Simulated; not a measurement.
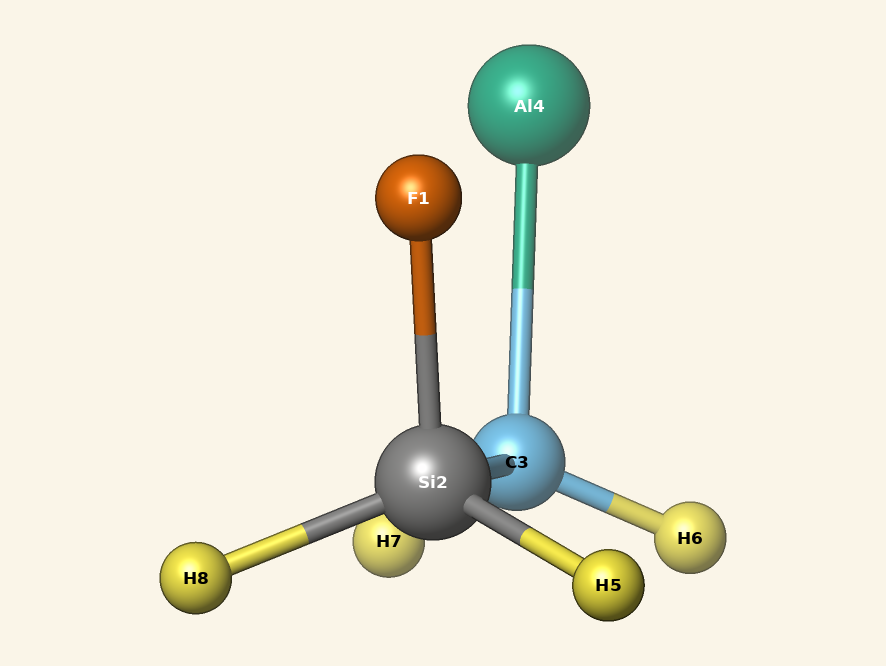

C3 lies behind Si2. The molecule seen a little off the Si2–C3 bond, Si2 in front. Depth is shown by fading: the farther an atom, the more it takes the colour of the background. The geometry was computed by an optimisation with PBE-D4/def2-SVP. No frequency run is at hand to confirm it as a minimum.

What is the torsion angle F1–Si2–C3–Al4? The sign is positive where the front bond must turn clockwise to cover the back bond.

Answer. −1°, synperiplanar (eclipsed). The bonds about Si2–C3 are eclipsed.

Time and hardware: the run behind this (8 atoms in its input) took 11 s of wall time on 2 threads of AMD EPYC 9R45. The host was shared, so the time is rough. The program was a development build.
